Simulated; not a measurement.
# (SiC)2(MgO)2 [0001] superlattice, started as wurtzite: a soft mode frozen in, part 2 of 3

Wanted: the energy along a soft mode of (SiC)2(MgO)2 [0001] superlattice, started as wurtzite and the structure at the end.

DFT PBE, scalar-relativistic, plane waves, PAW.

So far. Step 4 (The mode frozen in, largest atomic shift 0.08 Å): The run ends at a pressure of 0.26 GPa, with forces up to 0.12 eV/Å. Step 5 (Energy along the mode, all amplitudes (two of the runs …): The lowest of the steps tried is at 0.08 Å, 0.393 meV/atom below the parent; the bottom of the well need not coincide with a step.

The structure was built from a prototype and need not be the compound's stable phase.

## (6) Relaxing from the distorted cell

Starting from the lowest point found, all atoms and the cell are let go, so that strain and other modes of the same symmetry can join in.

The input, input.yaml:

```yaml
crystal:
  lattice:
    - [3.243695355, 0.0, 0.0]
    - [-1.6218476775, 2.8091225796, 0.0]
    - [0.0, 0.0, 10.7126345066]
  atoms:
    - { symbol: C, position: [0.3317668928, 0.6682331072, 0.1797329674] }
    - { symbol: C, position: [0.6682059131, 0.3317940869, 0.4135703993] }
    - { symbol: Mg, position: [0.3348270073, 0.6651729927, 0.5050103588] }
    - { symbol: Mg, position: [0.6692154026, 0.3307845974, 0.7501083336] }
    - { symbol: O, position: [0.335892611, 0.664107389, 0.6960118332] }
    - { symbol: O, position: [0.6809059883, 0.3190940117, 0.9523989526] }
    - { symbol: Si, position: [0.3211838294, 0.6788161706, 0.008125332] }
    - { symbol: Si, position: [0.6657599151, 0.3342400849, 0.245041823] }
kpoints:
  mp_grid: { grid: [12, 12, 4] }
hamiltonian:
  xc: pbe
scf:
  occupations: { method: methfessel_paxton, width: 0.2 }
output:
  forces: true
  stress: true
  eigenvalues: true
relax:
  adjacent_minimum: "off"
  f_tol: 0.002
  max_steps: 120
  cell: { stress_tol: 0.03 }
```

Launch:

```console
$ dft run input.yaml --threads 8 --pin off --max-ram 14336MiB --backend cpu --events-out ev --progress --plain --runs-dir out
```

Numbers of over 12 decimals in the logs are rounded to 6 here.

The log of the run:

```text
[...]
Crystal: 8 atoms, lattice volume = 97.613 Å³
Basis set: ecut = 420 eV, 1931 PW (Γ), exchange–correlation on 48×48×144 points (8 copies of the dense FFT grid, shifted against one another)
Bands: 32, of which v1, the nominal top of the filled ones, is band 24 counted from 1 (23 counted from 0)
Symmetry: 2 space group operations
[...]
k-points: 164 of 576 (time reversal used)
[...]
SCF iter   1: F=—  HF=-6756.134328 eV  |F-HF|=—  |Δ(HF+E_count)|=         —  Δρ=5.54e-3  dr2=8.28e-2  ethr=1.77e-3  ⟨swp⟩=6.3  Hψ=24349  notcnv=0
[...]
SCF iter  10: F=-6756.119486 eV  HF=-6756.119486 eV  |F-HF|=1.80e-8  |Δ(HF+E_count)|=   7.77e-8  S|Δr|=    0.00e0  Δρ=4.74e-6  dr2=4.29e-8  ethr=2.08e-10  ⟨swp⟩=8.5  Hψ=26214  notcnv=0
SCF 1 converged in 10 iterations: F = -6756.119486 eV  dr2 = 4.29e-8
[...]
relax step   1: F+E_penalty+E_count = -6756.11948581 eV  Δ(F+E_penalty+E_count) = +0.000e0 eV  max|allowed force component| = 1.231e-1 eV/Å  Δτ_max = 0.0000 Å  P = +0.262 GPa  Ω = 97.613 Å³  (10 SCF iters, dr2 threshold 1.00e-7 eV, accepted)
Crystal: 8 atoms, lattice volume = 97.731 Å³
Basis set: ecut = 420 eV, 1935 PW (Γ), exchange–correlation on 48×48×144 points (8 copies of the dense FFT grid, shifted against one another)
[...]
iter 1 solved again at ethr=4.11e-6 eV; its pass at ethr=3.10e-3 eV (dr2=1.97e-3 eV) is discarded
[...]
SCF iter   5: F=-6756.121177 eV  HF=-6756.121178 eV  |F-HF|=6.36e-7  |Δ(HF+E_count)|=   4.26e-8  S|Δr|=    0.00e0  Δρ=1.05e-5  dr2=7.66e-7  ethr=1.67e-9  ⟨swp⟩=5.7  Hψ=21946  notcnv=0
SCF 2 converged in 5 iterations: F = -6756.121177 eV  dr2 = 7.66e-7
relax step   2: F+E_penalty+E_count = -6756.12117740 eV  Δ(F+E_penalty+E_count) = -1.692e-3 eV  max|allowed force component| = 6.813e-2 eV/Å  Δτ_max = 0.0125 Å  P = +0.126 GPa  Ω = 97.731 Å³  energy of the carried Pulay correction = -2.536e-4 eV  (5 SCF iters, dr2 threshold 8.00e-7 eV, accepted)
Crystal: 8 atoms, lattice volume = 97.879 Å³
Basis set: ecut = 420 eV, 1939 PW (Γ), exchange–correlation on 48×48×144 points (8 copies of the dense FFT grid, shifted against one another)
[...]
SCF iter   8: F=-6756.122001 eV  HF=-6756.122001 eV  |F-HF|=9.20e-8  |Δ(HF+E_count)|=   7.63e-8  S|Δr|=    0.00e0  Δρ=3.39e-6  dr2=1.05e-7  ethr=6.04e-10  ⟨swp⟩=4.5  Hψ=17202  notcnv=0
SCF 3 converged in 8 iterations: F = -6756.122001 eV  dr2 = 1.05e-7
relax step   3: F+E_penalty+E_count = -6756.12200076 eV  Δ(F+E_penalty+E_count) = -8.234e-4 eV  max|allowed force component| = 4.960e-2 eV/Å  Δτ_max = 0.0146 Å  P = -0.061 GPa  Ω = 97.879 Å³  energy of the carried Pulay correction = -5.687e-4 eV  (8 SCF iters, dr2 threshold 2.90e-7 eV, accepted)
[... from here on, the SCF cycles and remarks between the steps are left out ...]
relax step   4: F+E_penalty+E_count = -6756.12326643 eV  Δ(F+E_penalty+E_count) = -1.266e-3 eV  max|allowed force component| = 6.062e-2 eV/Å  Δτ_max = 0.0204 Å  P = -0.106 GPa  Ω = 97.999 Å³  energy of the carried Pulay correction = -8.255e-4 eV  (8 SCF iters, dr2 threshold 1.54e-7 eV, accepted)
relax step   5: F+E_penalty+E_count = -6756.13115306 eV  Δ(F+E_penalty+E_count) = -7.887e-3 eV  max|allowed force component| = 2.075e-1 eV/Å  Δτ_max = 0.1950 Å  P = -0.135 GPa  Ω = 99.023 Å³  energy of the carried Pulay correction = -2.999e-3 eV  (10 SCF iters, dr2 threshold 2.59e-7 eV, accepted)
relax step   6: F+E_penalty+E_count = -6756.13609690 eV  Δ(F+E_penalty+E_count) = -4.944e-3 eV  max|allowed force component| = 1.955e-1 eV/Å  Δτ_max = 0.0685 Å  P = -0.238 GPa  Ω = 99.376 Å³  energy of the carried Pulay correction = -3.743e-3 eV  (8 SCF iters, dr2 threshold 8.00e-7 eV, accepted)
relax step   7: F+E_penalty+E_count = -6756.14453328 eV  Δ(F+E_penalty+E_count) = -8.436e-3 eV  max|allowed force component| = 2.517e-1 eV/Å  Δτ_max = 0.0739 Å  P = -0.024 GPa  Ω = 100.034 Å³  energy of the carried Pulay correction = -5.122e-3 eV  (9 SCF iters, dr2 threshold 8.00e-7 eV, accepted)
relax step   8: F+E_penalty+E_count = -6756.14271740 eV  Δ(F+E_penalty+E_count) = +1.816e-3 eV  max|allowed force component| = 5.815e-1 eV/Å  Δτ_max = 0.1211 Å  P = -0.697 GPa  Ω = 100.306 Å³  energy of the carried Pulay correction = -5.690e-3 eV  (9 SCF iters, dr2 threshold 8.00e-7 eV, rejected (line search))
relax step   9: F+E_penalty+E_count = -6756.15500344 eV  Δ(F+E_penalty+E_count) = -1.047e-2 eV  max|allowed force component| = 1.737e-1 eV/Å  Δτ_max = 0.0579 Å  P = +0.257 GPa  Ω = 99.447 Å³  energy of the carried Pulay correction = -3.892e-3 eV  (14 SCF iters, accepted)
relax step  10: F+E_penalty+E_count = -6756.15960253 eV  Δ(F+E_penalty+E_count) = -4.599e-3 eV  max|allowed force component| = 1.078e-1 eV/Å  Δτ_max = 0.0846 Å  P = +0.085 GPa  Ω = 99.795 Å³  energy of the carried Pulay correction = -4.622e-3 eV  (7 SCF iters, dr2 threshold 8.00e-7 eV, accepted)
relax step  11: F+E_penalty+E_count = -6756.15723519 eV  Δ(F+E_penalty+E_count) = +2.367e-3 eV  max|allowed force component| = 6.360e-1 eV/Å  Δτ_max = 0.1475 Å  P = -0.929 GPa  Ω = 100.244 Å³  energy of the carried Pulay correction = -5.562e-3 eV  (9 SCF iters, dr2 threshold 7.26e-7 eV, rejected (line search))
relax step  12: F+E_penalty+E_count = -6756.16821682 eV  Δ(F+E_penalty+E_count) = -8.614e-3 eV  max|allowed force component| = 6.464e-2 eV/Å  Δτ_max = 0.0738 Å  P = -0.093 GPa  Ω = 99.865 Å³  energy of the carried Pulay correction = -4.770e-3 eV  (13 SCF iters, accepted)
relax step  13: F+E_penalty+E_count = -6756.17846993 eV  Δ(F+E_penalty+E_count) = -1.025e-2 eV  max|allowed force component| = 1.493e-1 eV/Å  Δτ_max = 0.0733 Å  P = -0.225 GPa  Ω = 99.708 Å³  energy of the carried Pulay correction = -4.439e-3 eV  (8 SCF iters, dr2 threshold 4.77e-7 eV, accepted)
relax step  14: F+E_penalty+E_count = -6756.18838470 eV  Δ(F+E_penalty+E_count) = -9.915e-3 eV  max|allowed force component| = 2.705e-1 eV/Å  Δτ_max = 0.1090 Å  P = -0.190 GPa  Ω = 99.126 Å³  energy of the carried Pulay correction = -3.217e-3 eV  (8 SCF iters, dr2 threshold 8.00e-7 eV, accepted)
relax step  15: F+E_penalty+E_count = -6756.19710631 eV  Δ(F+E_penalty+E_count) = -8.722e-3 eV  max|allowed force component| = 2.012e-1 eV/Å  Δτ_max = 0.0414 Å  P = +0.065 GPa  Ω = 98.653 Å³  energy of the carried Pulay correction = -2.217e-3 eV  (8 SCF iters, dr2 threshold 8.00e-7 eV, accepted)
relax step  16: F+E_penalty+E_count = -6756.22040121 eV  Δ(F+E_penalty+E_count) = -2.329e-2 eV  max|allowed force component| = 2.202e-1 eV/Å  Δτ_max = 0.1864 Å  P = +0.284 GPa  Ω = 97.190 Å³  energy of the carried Pulay correction = +9.075e-4 eV  (10 SCF iters, dr2 threshold 8.00e-7 eV, accepted)
relax step  17: F+E_penalty+E_count = -6756.14722090 eV  Δ(F+E_penalty+E_count) = +7.318e-2 eV  max|allowed force component| = 7.392e-1 eV/Å  Δτ_max = 0.1909 Å  P = +2.336 GPa  Ω = 95.628 Å³  energy of the carried Pulay correction = +4.295e-3 eV  (10 SCF iters, dr2 threshold 8.00e-7 eV, rejected (line search))
relax step  18: F+E_penalty+E_count = -6756.21304535 eV  Δ(F+E_penalty+E_count) = +7.356e-3 eV  max|allowed force component| = 6.401e-1 eV/Å  Δτ_max = 0.0734 Å  P = -0.717 GPa  Ω = 97.366 Å³  energy of the carried Pulay correction = +5.291e-4 eV  (14 SCF iters, rejected (line search))
relax step  19: F+E_penalty+E_count = -6756.23423881 eV  Δ(F+E_penalty+E_count) = -1.384e-2 eV  max|allowed force component| = 6.807e-2 eV/Å  Δτ_max = 0.0347 Å  P = +0.037 GPa  Ω = 97.191 Å³  energy of the carried Pulay correction = +9.056e-4 eV  (14 SCF iters, accepted)
relax step  20: F+E_penalty+E_count = -6756.23872415 eV  Δ(F+E_penalty+E_count) = -4.485e-3 eV  max|allowed force component| = 5.075e-2 eV/Å  Δτ_max = 0.0515 Å  P = -0.033 GPa  Ω = 97.030 Å³  energy of the carried Pulay correction = +1.252e-3 eV  (9 SCF iters, dr2 threshold 4.23e-7 eV, accepted)
relax step  21: F+E_penalty+E_count = -6756.23918731 eV  Δ(F+E_penalty+E_count) = -4.632e-4 eV  max|allowed force component| = 1.630e-2 eV/Å  Δτ_max = 0.0081 Å  P = +0.010 GPa  Ω = 97.024 Å³  energy of the carried Pulay correction = +1.265e-3 eV  (7 SCF iters, dr2 threshold 2.92e-7 eV, accepted)
relax step  22: F+E_penalty+E_count = -6756.23922252 eV  Δ(F+E_penalty+E_count) = -3.521e-5 eV  max|allowed force component| = 3.496e-3 eV/Å  Δτ_max = 0.0015 Å  P = +0.016 GPa  Ω = 97.015 Å³  energy of the carried Pulay correction = +1.286e-3 eV  (5 SCF iters, dr2 threshold 1.66e-8 eV, accepted)
relax step  23: F+E_penalty+E_count = -6756.23920124 eV  Δ(F+E_penalty+E_count) = +2.128e-5 eV  max|allowed force component| = 1.173e-3 eV/Å  Δτ_max = 0.0006 Å  P = +0.000 GPa  Ω = 97.025 Å³  energy of the carried Pulay correction = +1.263e-3 eV  (8 SCF iters, dr2 threshold 7.64e-10 eV, accepted)
relax step  24: F+E_penalty+E_count = -6756.25883598 eV  Δ(F+E_penalty+E_count) = -1.963e-2 eV  max|allowed force component| = 1.794e-3 eV/Å  Δτ_max = 0.0000 Å  P = +0.248 GPa  Ω = 97.025 Å³  stress off target by 7.83e-1 GPa  SCF on the basis re-selected at this cell (its energy is not comparable with the rows above)  (7 SCF iters)
relax step  25: F+E_penalty+E_count = -6756.26008099 eV  Δ(F+E_penalty+E_count) = -1.245e-3 eV  max|allowed force component| = 1.149e-2 eV/Å  Δτ_max = 0.0172 Å  P = +0.013 GPa  Ω = 97.210 Å³  energy of the carried Pulay correction = -4.030e-4 eV  (5 SCF iters, dr2 threshold 8.00e-7 eV, accepted)
relax step  26: F+E_penalty+E_count = -6756.26013196 eV  Δ(F+E_penalty+E_count) = -5.096e-5 eV  max|allowed force component| = 2.347e-3 eV/Å  Δτ_max = 0.0018 Å  P = +0.001 GPa  Ω = 97.219 Å³  energy of the carried Pulay correction = -4.218e-4 eV  (6 SCF iters, dr2 threshold 3.13e-8 eV, accepted)
relax step  27: F+E_penalty+E_count = -6756.26013184 eV  Δ(F+E_penalty+E_count) = +1.182e-7 eV  max|allowed force component| = 3.263e-4 eV/Å  Δτ_max = 0.0003 Å  P = -0.001 GPa  Ω = 97.220 Å³  energy of the carried Pulay correction = -4.227e-4 eV  (8 SCF iters, dr2 threshold 3.44e-10 eV, accepted)
relax step  28: F+E_penalty+E_count = -6756.26063497 eV  Δ(F+E_penalty+E_count) = -5.031e-4 eV  max|allowed force component| = 3.507e-4 eV/Å  Δτ_max = 0.0000 Å  P = +0.008 GPa  Ω = 97.220 Å³  stress off target by 3.85e-2 GPa  SCF on the basis re-selected at this cell (its energy is not comparable with the rows above)  (6 SCF iters)
relax step  29: F+E_penalty+E_count = -6756.26062670 eV  Δ(F+E_penalty+E_count) = +8.267e-6 eV  max|allowed force component| = 1.244e-4 eV/Å  Δτ_max = 0.0007 Å  P = +0.000 GPa  Ω = 97.226 Å³  energy of the carried Pulay correction = -1.378e-5 eV  (5 SCF iters, dr2 threshold 3.70e-9 eV, accepted)
[...]
SCF iter   8: F=-6756.260647 eV  HF=-6756.260647 eV  |F-HF|=2.73e-12  |Δ(HF+E_count)|=  7.28e-12  S|Δr|=    0.00e0  Δρ=1.06e-7  dr2=9.29e-12  ethr=1.00e-12  ⟨swp⟩=5.0  Hψ=20330  notcnv=0
SCF 30 converged in 8 iterations: F = -6756.260647 eV  dr2 = 9.29e-12
relax step  30: F+E_penalty+E_count = -6756.26064690 eV  Δ(F+E_penalty+E_count) = -2.019e-5 eV  max|allowed force component| = 1.191e-4 eV/Å  Δτ_max = 0.0000 Å  P = +0.000 GPa  Ω = 97.226 Å³  stress off target by 4.80e-3 GPa  SCF on the basis re-selected at this cell (its energy is not comparable with the rows above)  (8 SCF iters)
[...]
SCF converged after 8 iterations
[...]
Free energy (F): -6756.260647 eV
[...]
Internal energy: -6756.265006 eV  (E = F + TS)
E sigma→0 (E₀):  -6756.261737 eV
Entropy (-TS):   0.004359 eV (0.545 meV/atom)
Fermi energy:    8.350269 eV
[...]
--- Forces (eV/Å), atoms counted from 1 ---
  atom   1  C      0.00002310    -0.00001334    -0.00002177
  atom   2  C      0.00004207    -0.00002429     0.00000635
  atom   3  Mg     0.00004601    -0.00002657    -0.00006890
  atom   4  Mg     0.00000472    -0.00000272     0.00007649
  atom   5  O      0.00002137    -0.00001234    -0.00002315
  atom   6  O     -0.00005486     0.00003168    -0.00004837
  atom   7  Si    -0.00006808     0.00003931    -0.00000396
  atom   8  Si    -0.00001118     0.00000645     0.00012421
  max |Σ_I F_I| component: 4.09e-5 eV/Å
--- Stress (GPa, compression-positive) ---
        0.002385      -0.003814      -0.000814
       -0.003814      -0.002019       0.000470
       -0.000814       0.000470       0.000601
  P = ⅓ Tr σ = 0.0003 GPa (0.003 kbar)
--- Band table (eV; the first three rows and the last of 164) ---
  k-point 0: bands = [... 20 lower, 6.3634, 6.3649, 6.5491, 9.1948, 9.1962, 10.3306, 11.4187, 12.9430, ... 4 higher]
  k-point 1: bands = [... 20 lower, 6.3634, 6.3649, 6.7884, 9.1945, 9.1959, 10.1830, 11.4371, 13.0041, ... 4 higher]
  k-point 2: bands = [... 20 lower, 6.3634, 6.3649, 6.9817, 9.1944, 9.1957, 10.0415, 11.4500, 13.0052, ... 4 higher]
  k-point 163: bands = [... 20 lower, 4.9387, 5.4288, 5.7423, 7.8880, 8.4400, 10.4325, 11.4117, 11.8638, ... 4 higher]
--- Relaxed structure (27 steps of the walk, 23 accepted, 3 SCFs on fresh bases) ---
  F+E_penalty+E_count = -6756.26064690 eV   max|allowed force component| = 1.191e-4 eV/Å   (the final SCF, on the basis selected at the relaxed cell)
  cell:  # Å, volume = 97.2259 Å³
    - [3.237263, 0.00569173, -0.245588]
    - [-1.613702, 2.806398, 0.245588]
    - [-0.811081, 0.468278, 10.773066]
  atoms:
    - { symbol: C, position: [0.237366, 0.762634, 0.177941] }
    - { symbol: C, position: [0.648725, 0.351275, 0.411954] }
    - { symbol: Mg, position: [0.346806, 0.653194, 0.506361] }
    - { symbol: Mg, position: [0.762452, 0.237548, 0.753187] }
    - { symbol: O, position: [0.410185, 0.589815, 0.696472] }
    - { symbol: O, position: [0.830345, 0.169655, 0.956846] }
    - { symbol: Si, position: [0.179890, 0.820110, 0.00544767] }
    - { symbol: Si, position: [0.591989, 0.408011, 0.241792] }
```

Elapsed: 2.8 min, on 8 threads of Arm Neoverse V2, shared host; peak memory 0.79 GiB; 21 min of CPU time.

Relaxation path (22 of 30):

```
step  energy less that of the first step (eV)  largest force component (eV/Å)  pressure (GPa)  volume (Å³)
   1                                   0.0000                          0.1231            0.26        97.61
   2                                  -0.0017                          0.0681            0.13        97.73
   4                                  -0.0038                          0.0606           -0.11        98.00
   5                                  -0.0117                          0.2075           -0.14        99.02
   7                                  -0.0250                          0.2517           -0.02       100.03
   8                                  -0.0232                          0.5815           -0.70       100.31
   9                                  -0.0355                          0.1737            0.26        99.45
  11                                  -0.0377                          0.6360           -0.93       100.24
  12                                  -0.0487                          0.0646           -0.09        99.87
  13                                  -0.0590                          0.1494           -0.22        99.71
  15                                  -0.0776                          0.2012            0.07        98.65
  16                                  -0.1009                          0.2202            0.28        97.19
  18                                  -0.0936                          0.6401           -0.72        97.37
  19                                  -0.1148                          0.0681            0.04        97.19
  20                                  -0.1192                          0.0508           -0.03        97.03
  22                                  -0.1197                          0.0035            0.02        97.01
  23                                  -0.1197                          0.0012            0.00        97.03
 24*                                  -0.1394                          0.0018            0.25        97.03
  26                                  -0.1406                          0.0023            0.00        97.22
  27                                  -0.1406                          0.0003            0.00        97.22
  29                                  -0.1411                          0.0001            0.00        97.23
 30*                                  -0.1412                          0.0001            0.00        97.23
```

Relaxation steps marked * repeat the geometry before them on a plane-wave basis chosen anew for their cell, so energy and pressure can jump there. Other such steps can lie between the rows shown. Relaxation steps 8, 11, 17, 18 were tried and not accepted.

The run keeps the 2 symmetry operations that it works with, so distortions that break them were not tested.

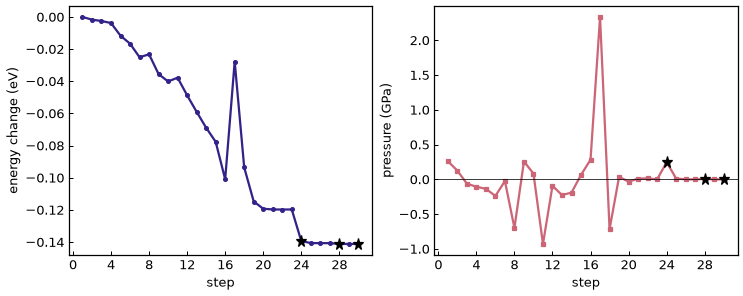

Energy and pressure along the relaxation. Stars mark steps on a basis chosen anew.

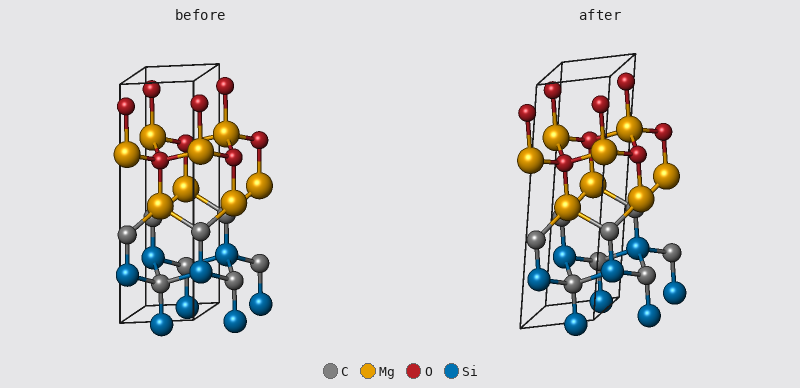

The structure before and after the relaxation, drawn at the same scale.

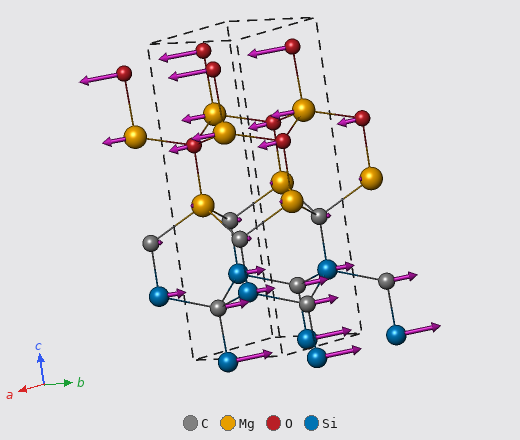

Displacements in the relaxation, exaggerated, measured against the changing cell; the longest in the cell stands for 0.83 Å. 2×2×1 cells are drawn.

```
     cell as run  before   after  change
           a (Å)   3.244   3.247  +0.1 %
           b (Å)   3.244   3.247  +0.1 %
           c (Å)  10.713  10.814  +0.9 %
           α (°)   90.00   81.37  -9.6 %
           β (°)   90.00   98.63  +9.6 %
           γ (°)  120.00  119.99  -0.0 %
volume (Å³/atom)   12.20   12.15  -0.4 %
```

The atoms that moved most (Å, as changes of fractional coordinates times the final cell):

```
atom      dx      dy      dz  length
  O6   0.721  -0.416  -0.025   0.833
 Si7  -0.683   0.394   0.041   0.790
  C1  -0.456   0.264   0.027   0.528
 Mg4   0.450  -0.260  -0.013   0.520
  O5   0.360  -0.208  -0.032   0.417
 Si8  -0.355   0.205   0.001   0.410
  C2  -0.093   0.054  -0.008   0.108
 Mg3   0.057  -0.033   0.009   0.066
```

Numbers from this step:

```yaml
pressure: 3.22e-4 GPa
volume_per_atom: 12.15 Å³
```

The distorted start has space group Cm; the relaxation ends in R3m.

## (7) The new phase in its own primitive cell

The relaxed structure is symmetrised, reduced to its primitive cell and relaxed tightly, as its phonons need.

The input, input.yaml:

```yaml
crystal:
  lattice:
    - [1.6232850512, 0.9372040613, 10.650074491]
    - [-1.6232850512, 0.9372040613, 10.650074491]
    - [0.0, -1.8744081226, 10.650074491]
  atoms:
    - { symbol: C, position: [0.7032096926, 0.7032096926, 0.7032096926] }
    - { symbol: C, position: [0.1145475384, 0.1145475384, 0.1145475384] }
    - { symbol: Mg, position: [0.8126830226, 0.8126830226, 0.8126830226] }
    - { symbol: Mg, position: [0.2282916198, 0.2282916198, 0.2282916198] }
    - { symbol: O, position: [0.8760533616, 0.8760533616, 0.8760533616] }
    - { symbol: O, position: [0.2961781721, 0.2961781721, 0.2961781721] }
    - { symbol: Si, position: [0.6457119808, 0.6457119808, 0.6457119808] }
    - { symbol: Si, position: [0.0578266658, 0.0578266658, 0.0578266658] }
kpoints:
  mp_grid: { grid: [12, 12, 12] }
hamiltonian:
  xc: pbe
scf:
  occupations: { method: methfessel_paxton, width: 0.2 }
output:
  forces: true
  stress: true
  eigenvalues: true
relax:
  adjacent_minimum: "off"
  f_tol: 0.001
  max_steps: 60
  cell: { stress_tol: 0.01 }
```

The log of the run:

```text
[...]
atoms:
    - { symbol: C, position: [0.703210, 0.703210, 0.703210] }
    - { symbol: C, position: [0.114547, 0.114547, 0.114547] }
    - { symbol: Mg, position: [0.812683, 0.812683, 0.812683] }
    - { symbol: Mg, position: [0.228291, 0.228291, 0.228291] }
    - { symbol: O, position: [0.876054, 0.876054, 0.876054] }
    - { symbol: O, position: [0.296179, 0.296179, 0.296179] }
    - { symbol: Si, position: [0.645712, 0.645712, 0.645712] }
    - { symbol: Si, position: [0.057826, 0.057826, 0.057826] }
[key lines of the parts left out:]
SCF converged after 8 iterations
Free energy (F): -6756.260653 eV
Fermi energy:    8.351012 eV
P = ⅓ Tr σ = 0.0073 GPa (0.073 kbar)
```

Elapsed: 18 s, on 8 threads; peak memory 0.81 GiB.

(Part 2 of 3 ends here.)

[Logs are printed without paths, hosts, clocks, repeated set-up lines and the standing remarks that a program may print on its own settings, such as how far it seeks lower states.]

[Hosts, paths, dates, database ids (printed as entryN), source tags and the programs' standing remarks are cut or masked in the printed files.]
